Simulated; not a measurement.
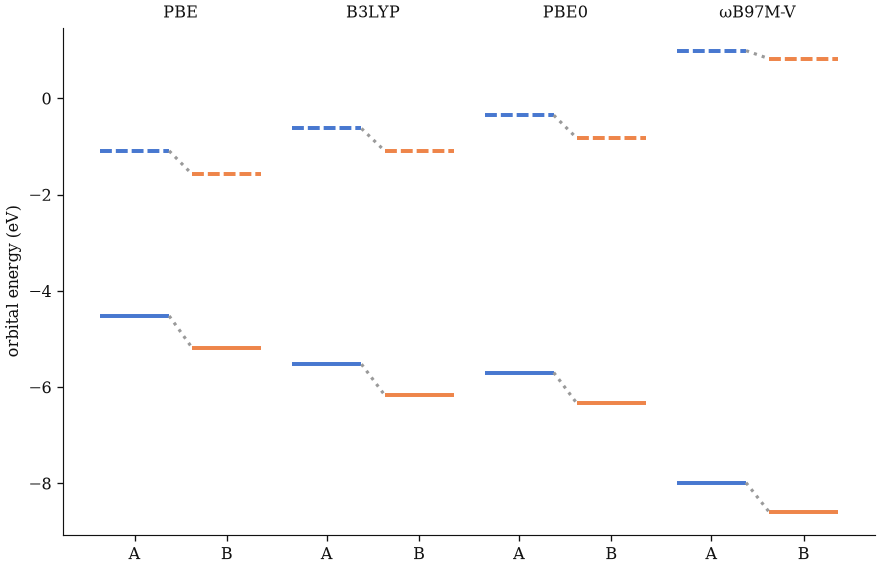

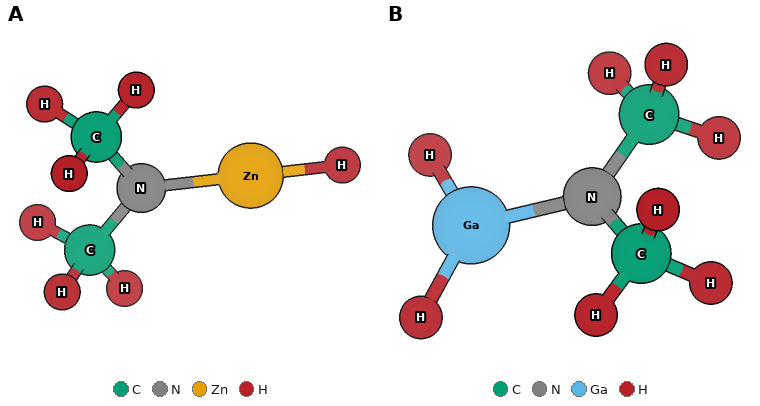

One change: A, C₂H₇NZn (SMILES C[N](C)[ZnH]), becomes B, C₂H₈GaN (SMILES C[N](C)[GaH2]). ZnH on N is replaced by GaH₂. HOMO (solid) and LUMO (dashed) computed in def2-TZVPP at PBE0-D4/def2-TZVP geometries, both minima by their frequencies, gas phase. Empty levels above zero depend strongly on the basis.

What does the change do to HOMO and LUMO?

PBE: the HOMO falls by 0.67 eV, the LUMO falls by 0.49 eV, and the separation goes from 3.43 to 3.61 eV. B3LYP: the HOMO falls by 0.64 eV, the LUMO falls by 0.46 eV, and the separation goes from 4.90 to 5.08 eV. PBE0: the HOMO falls by 0.64 eV, the LUMO falls by 0.48 eV, and the separation goes from 5.35 to 5.51 eV. ωB97M-V: the HOMO falls by 0.61 eV, the LUMO falls by 0.17 eV, and the separation goes from 8.98 to 9.42 eV.

Do the functionals agree on the effect?

They agree on the direction for both levels; the HOMO shift lies between −0.67 and −0.61 eV and the LUMO shift between −0.49 and −0.17 eV, while the separations themselves differ by up to 5.8 eV between functionals.
